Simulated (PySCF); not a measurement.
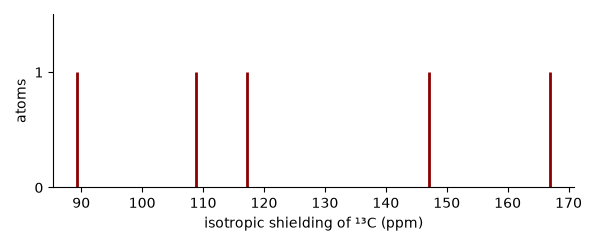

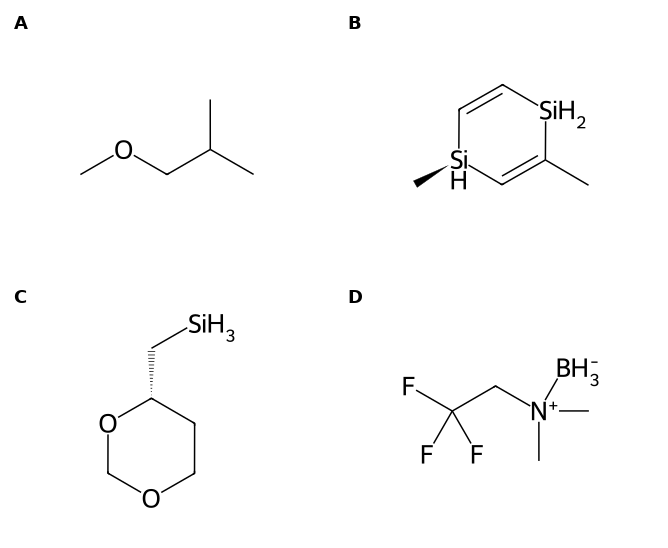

The sticks are computed shieldings of one of the molecules, for one fixed geometry (PBE0-D3(BJ)/def2-SVP) with near-equal lines merged to their mean. Low shielding means a high chemical shift. Method: GIAO PBE0/pcSseg-1 NMR shielding, non-relativistic, IEF-PCM dichloromethane (PySCF 2.14.0).

### Match the spectrum to a structure.

C, `[SiH3]C[C@@H]1CCOCO1`. Its 5 C atoms give lines at 89.3, 108.8, 117.2, 147.1, 167.0 ppm.

Time and hardware: 4 timed runs behind this (PBE0/pcSseg-1 NMR shielding; inputs of 18 to 20 atoms) needed 57 to 96 s of wall time each, on one thread (processor not recorded).
